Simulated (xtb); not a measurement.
Geometry relaxation of Ge2N2H2Cl4 (part 1 of 2)

System: Ge2N2H2Cl4 (cyclo-(Cl2GeNH)2).
Method: GFN2-xTB, ALPB solvent methanol (xtb 6.7.1 later snapshot).

The geometry was optimised with GFN2-xTB.

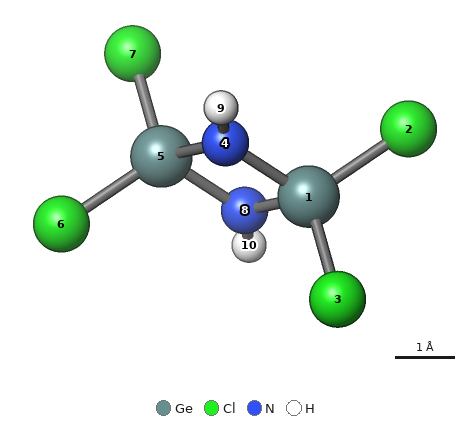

The structure as given in the input (ball-and-stick view, seen at a tilt; atoms are numbered from 1 in the order of the input). Sticks mark near contacts. Bond lengths as drawn: Cl–Ge 2.09 Å, Ge–N 1.83 Å and H–N 1.00 Å.

**Input (mol.xyz)**
```
10
start
Ge     1.325895    -0.189875     0.150606
Cl     2.666194    -0.457365    -1.431202
Cl     2.308568    -0.254799     1.994472
N      0.179372     1.231548    -0.026982
Ge    -1.325904     0.189840    -0.150414
Cl    -2.668147     0.457510     1.429598
Cl    -2.306247     0.254673    -1.995620
N     -0.179516    -1.231440     0.028827
H      0.339335     2.206357    -0.205715
H     -0.339550    -2.206440     0.206449
```

**File input.inp**
```
$gbsa
   gbsagrid=normal
$end
```

Launch command:
```bash
xtb mol.xyz --alpb methanol -o --gfn2 --uhf 0 -I input.inp --parallel 1 > run.log
```

**The program's output**
```
* xtb version 6.7.1
   ID    Z sym.   atoms
    1   32 Ge     1, 5
    2   17 Cl     2, 3, 6, 7
    3    7 N      4, 8
    4    1 H      9, 10

           -------------------------------------------------
          |                Calculation Setup                |
           -------------------------------------------------

          program call               : xtb mol.xyz --alpb methanol -o --gfn2 --uhf 0 -I input.inp --parallel 1
          coordinate file            : mol.xyz
          omp threads                :                     1

           -------------------------------------------------
          |                 G F N 2 - x T B                 |
           -------------------------------------------------

      * Hamiltonian:
        H0-scaling (s, p, d)           1.850000    2.230000    2.230000
        zeta-weighting                 0.500000
      * Dispersion:
        s8                             2.700000
        a1                             0.520000
        a2                             5.000000
        s9                             5.000000
      * Repulsion:
        kExp                           1.500000    1.000000
        rExp                           1.000000
      * Coulomb:
        alpha                          2.000000
        third order                    shell-resolved
        anisotropic                    true
        a3                             3.000000
        a5                             4.000000
        cn-shift                       1.200000
        cn-exp                         4.000000
        max-rad                        5.000000

      * Solvation model:               ALPB
        Solvent                        methanol
        Parameter file                 internal GFN2-xTB/ALPB
        Dielectric constant                3.2700E+01
        Reference state                gsolv [1 M gas/solution]
        Free energy shift                  3.9449E-03 Eh       2.4755E+00 kcal/mol
        Temperature                        2.9815E+02 K
        Density                            7.9200E-01 kg/L
        Solvent mass                       3.2040E+01 g/mol
        Interaction kernel             P16
        Born radius scaling (c1)           1.6600E+00
        Born radii integrator          GBOBC
        Born offset                        0.0000E+00 a0       0.0000E+00 AA
        H-bond correction              true
        Ion screening                  false
        Surface tension                    1.0000E-05 Eh       1.5569E+01 dyn/cm
        Grid points                               230 per atom

          ...................................................
          :                      SETUP                      :
          :.................................................:
          :  # basis functions                  70          :
          :  # atomic orbitals                  64          :
          :  # shells                           24          :
          :  # electrons                        48          :
          :  max. iterations                   250          :
          :  Hamiltonian                  GFN2-xTB          :
          :  restarted?                      false          :
          :  GBSA solvation                   true          :
          :  PC potential                    false          :
          :  electronic temp.          300.0000000     K    :
          :  accuracy                    1.0000000          :
          :  -> integral cutoff          0.2500000E+02      :
          :  -> integral neglect         0.1000000E-07      :
          :  -> SCF convergence          0.1000000E-05 Eh   :
          :  -> wf. convergence          0.1000000E-03 e    :
          :  Broyden damping             0.4000000          :
          :  net charge                          0          :
          :  unpaired electrons                  0          :
          ...................................................

 iter      E             dE          RMSdq      gap      omega  full diag
   1    -27.8328786 -0.278329E+02  0.197E+01    3.38       0.0  T
   2    -27.3108179  0.522061E+00  0.104E+01    6.58       1.0  T
   3    -28.5732247 -0.126241E+01  0.115E+01    3.71       1.0  T
   4    -29.2009975 -0.627773E+00  0.167E+00    3.92       1.0  T
   5    -29.2296873 -0.286898E-01  0.704E-01    4.19       1.0  T
   6    -29.2301581 -0.470752E-03  0.327E-01    4.14       1.0  T
   7    -29.2302425 -0.844315E-04  0.111E-01    4.12       1.0  T
   8    -29.2302545 -0.119932E-04  0.464E-02    4.11       1.0  T
   9    -29.2302577 -0.324640E-05  0.330E-02    4.11       1.0  T
  10    -29.2302609 -0.315700E-05  0.206E-02    4.11       1.5  T
  11    -29.2302622 -0.133202E-05  0.218E-03    4.11      14.5  T
  12    -29.2302622 -0.909748E-08  0.112E-03    4.11      28.2  T
  13    -29.2302622 -0.273965E-08  0.456E-04    4.11      69.4  T
  14    -29.2302622 -0.254559E-09  0.264E-04    4.11     119.7  T

   *** convergence criteria satisfied after 14 iterations ***

         #    Occupation            Energy/Eh            Energy/eV
      -------------------------------------------------------------
         1        2.0000           -1.0785513             -29.3489
       ...           ...                  ...                  ...
        18        2.0000           -0.4655644             -12.6687
        19        2.0000           -0.4583211             -12.4716
        20        2.0000           -0.4572316             -12.4419
        21        2.0000           -0.4567632             -12.4292
        22        2.0000           -0.4561679             -12.4130
        23        2.0000           -0.4237361             -11.5304
        24        2.0000           -0.4100257             -11.1574 (HOMO)
        25                         -0.2590060              -7.0479 (LUMO)
        26                         -0.2234136              -6.0794
        27                         -0.1634421              -4.4475
        28                         -0.0975506              -2.6545
        29                         -0.0824262              -2.2429
       ...                                ...                  ...
        64                          2.3251480              63.2705
      -------------------------------------------------------------
                  HL-Gap            0.1510198 Eh            4.1095 eV
             Fermi-level           -0.3345159 Eh           -9.1026 eV

 SCC (total)                   0 d,  0 h,  0 min,  0.018 sec
 SCC setup                      ...        0 min,  0.000 sec (  1.193%)
 Dispersion                     ...        0 min,  0.000 sec (  0.222%)
 classical contributions        ...        0 min,  0.000 sec (  0.041%)
 integral evaluation            ...        0 min,  0.002 sec ( 13.607%)
 iterations                     ...        0 min,  0.011 sec ( 59.900%)
 molecular gradient             ...        0 min,  0.004 sec ( 24.250%)
 printout                       ...        0 min,  0.000 sec (  0.718%)

         :::::::::::::::::::::::::::::::::::::::::::::::::::::
         ::                     SUMMARY                     ::
         :::::::::::::::::::::::::::::::::::::::::::::::::::::
         :: total energy             -29.152620892765 Eh    ::
         :: w/o Gsasa/hb/shift       -29.141866885677 Eh    ::
         :: gradient norm              0.002319024636 Eh/a0 ::
         :: HOMO-LUMO gap              4.109457182512 eV    ::
         ::.................................................::
         :: SCC energy               -29.230220961856 Eh    ::
         :: -> isotropic ES            0.012327933017 Eh    ::
         :: -> anisotropic ES         -0.004467653599 Eh    ::
         :: -> anisotropic XC          0.004002723164 Eh    ::
         :: -> dispersion             -0.014405735540 Eh    ::
         :: -> Gsolv                  -0.011732079712 Eh    ::
         ::    -> Gelec               -0.000978072624 Eh    ::
         ::    -> Gsasa               -0.012221666878 Eh    ::
         ::    -> Ghb                 -0.002477260026 Eh    ::
         ::    -> Gshift               0.003944919816 Eh    ::
         :: repulsion energy           0.077600069091 Eh    ::
         :: add. restraining           0.000000000000 Eh    ::
         :: total charge              -0.000000000000 e     ::
         :::::::::::::::::::::::::::::::::::::::::::::::::::::

      -----------------------------------------------------------
     |                   =====================                   |
     |                        A N C O P T                        |
     |                   =====================                   |
     |               Approximate Normal Coordinate               |
     |                Rational Function Optimizer                |
      -----------------------------------------------------------

          ...................................................
          :                      SETUP                      :
          :.................................................:
          :   optimization level            normal          :
          :   max. optcycles                   200          :
          :   ANC micro-cycles                  20          :
          :   degrees of freedom                24          :
          :.................................................:
          :   RF solver                   davidson          :
          :   write xtbopt.log                true          :
          :   linear?                        false          :
          :   energy convergence         0.5000000E-05 Eh   :
          :   grad. convergence          0.1000000E-02 Eh/α :
          :   maximum RF displ.          1.0000000          :
          :   Hlow (freq-cutoff)         0.1000000E-01      :
          :   Hmax (freq-cutoff)         5.0000000          :
          :   S6 in model hess.         20.0000000          :
          ...................................................

generating ANC from exact Hessian ...
Using Lindh-Hessian (1995)
 Shifting diagonal of input Hessian by    9.4366835747727029E-003
 Lowest  eigenvalues of input Hessian
    0.000000    0.000000    0.000000    0.000000    0.000000    0.000000
    0.010000    0.012127    0.014092    0.014339    0.015043    0.015682
    0.017364    0.020995    0.022763    0.062808    0.066850    0.079731
 Highest eigenvalues
    0.431955    0.562780    0.779616    0.993223    1.399285    1.406214

........................................................................
.............................. CYCLE    1 ..............................
........................................................................

 iter      E             dE          RMSdq      gap      omega  full diag
   1    -29.2302622 -0.292303E+02  0.175E-04    4.11       0.0  T
   2    -29.2302622  0.800782E-11  0.674E-05    4.11     469.3  T
   3    -29.2302622  0.249081E-10  0.113E-04    4.11     280.5  T
     SCC iter.                  ...        0 min,  0.003 sec
     gradient                   ...        0 min,  0.004 sec
 * total energy  :   -29.1526209 Eh     change       -0.8922996E-10 Eh
   gradient norm :     0.0023181 Eh/α   predicted     0.0000000E+00 (-100.00%)
   displ. norm   :     0.0205271 α      lambda       -0.3756264E-04
   maximum displ.:     0.0138303 α      in ANC's #14, #3, #10, ...

........................................................................
.............................. CYCLE    2 ..............................
........................................................................

 iter      E             dE          RMSdq      gap      omega  full diag
   1    -29.2296106 -0.292296E+02  0.995E-02    4.09       0.0  T
   2    -29.2296128 -0.216686E-05  0.580E-02    4.10       1.0  T
   3    -29.2296029  0.992828E-05  0.239E-02    4.10       1.3  T
   4    -29.2296103 -0.738790E-05  0.313E-02    4.10       1.0  T
   5    -29.2296144 -0.417867E-05  0.786E-03    4.10       4.0  T
   6    -29.2296146 -0.111054E-06  0.264E-03    4.10      12.0  T
   7    -29.2296146 -0.314207E-07  0.152E-03    4.10      20.8  T
   8    -29.2296146 -0.757564E-08  0.541E-04    4.10      58.5  T
   9    -29.2296146 -0.106728E-08  0.174E-04    4.10     181.3  T
     SCC iter.                  ...        0 min,  0.007 sec
     gradient                   ...        0 min,  0.004 sec
 * total energy  :   -29.1526393 Eh     change       -0.1841486E-04 Eh
   gradient norm :     0.0006130 Eh/α   predicted    -0.1878979E-04 (   2.04%)
   displ. norm   :     0.0090709 α      lambda       -0.2477131E-05
   maximum displ.:     0.0060877 α      in ANC's #10, #3, #14, ...

........................................................................
.............................. CYCLE    3 ..............................
........................................................................

 iter      E             dE          RMSdq      gap      omega  full diag
   1    -29.2293545 -0.292294E+02  0.448E-02    4.09       0.0  T
   2    -29.2293544  0.818126E-07  0.233E-02    4.09       1.4  T
   3    -29.2293518  0.259716E-05  0.211E-02    4.08       1.5  T
   4    -29.2293548 -0.296984E-05  0.226E-03    4.09      14.0  T
   5    -29.2293548  0.675571E-08  0.187E-03    4.08      16.9  T
   6    -29.2293548 -0.603008E-08  0.120E-03    4.09      26.3  T
   7    -29.2293548 -0.544688E-08  0.897E-04    4.09      35.2  T
   8    -29.2293548 -0.183638E-08  0.214E-04    4.09     147.8  T
     SCC iter.                  ...        0 min,  0.006 sec
     gradient                   ...        0 min,  0.004 sec
 * total energy  :   -29.1526405 Eh     change       -0.1155564E-05 Eh
   gradient norm :     0.0004672 Eh/α   predicted    -0.1237206E-05 (   7.07%)
   displ. norm   :     0.0054666 α      lambda       -0.8987932E-06
   maximum displ.:     0.0034309 α      in ANC's #3, #12, #5, ...

   *** GEOMETRY OPTIMIZATION CONVERGED AFTER 3 ITERATIONS ***

------------------------------------------------------------------------
 total energy gain   :        -0.0000196 Eh       -0.0123 kcal/mol
 total RMSD          :         0.0066330 a0        0.0035 Å
 total power (kW/mol):        -0.0171275 (step)   -1.3964 (real)
------------------------------------------------------------------------

 ANCopt (total)                0 d,  0 h,  0 min,  0.037 sec
 optimizer setup                ...        0 min,  0.000 sec (  0.128%)
 model hessian                  ...        0 min,  0.000 sec (  0.949%)
 ANC generation                 ...        0 min,  0.000 sec (  0.350%)
 coordinate transformation      ...        0 min,  0.000 sec (  0.034%)
 single point calculation       ...        0 min,  0.036 sec ( 97.019%)
 optimization log               ...        0 min,  0.000 sec (  0.574%)
 hessian update                 ...        0 min,  0.000 sec (  0.032%)
 rational function              ...        0 min,  0.000 sec (  0.624%)

================
 final structure:
================
10
 xtb: 6.7.1
Ge           1.32462389950715       -0.19038176080970        0.15127680174821
Cl           2.66955209385699       -0.45599027195294       -1.43206470029282
Cl           2.31186917199627       -0.25503421135793        1.99694336672634
N            0.18039985972761        1.23439389088725       -0.02629146681951
Ge          -1.32462652023416        0.19042746988491       -0.15108431990227
Cl          -2.67082115672659        0.45607744140387        1.43105881834762
Cl          -2.31044350646156        0.25482038771984       -1.99762398254096
N           -0.18050665917794       -1.23423576544583        0.02765681427368
H            0.34165599165009        2.20931936949105       -0.20788416960682
H           -0.34170317413786       -2.20938754982053        0.20803183806652

 Bond Distances (Angstroems)
```

Timing: the xtb run behind this (10 atoms in its input) needed 0.09 s (wall time) on one thread of Arm Neoverse V1. The host was shared with other jobs.
